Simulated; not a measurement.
# Free-standing triangular Mn monolayer, spacing 2.692 A: how its atoms lie

Free-standing triangular Mn monolayer, spacing 2.692 A; a = 2.692 Å in the plane. The picture shows the structure after relaxing the atoms with PBE.

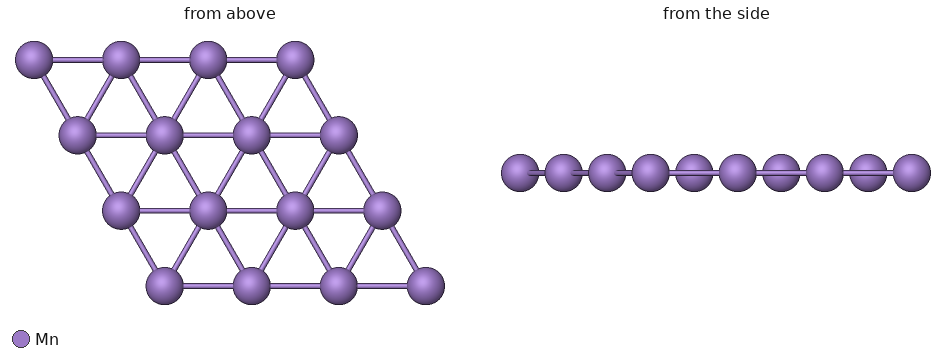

All atoms lie in one plane. Around each Mn lie six Mn, 2.69 Å away.

Cost of the run (relaxation of atoms, PBE, spin-polarised, Mn, 1 atom, k-mesh 18×18×1, cutoff 420 eV): 1.5 s of wall time on 4 threads of Arm Neoverse V1, shared host.
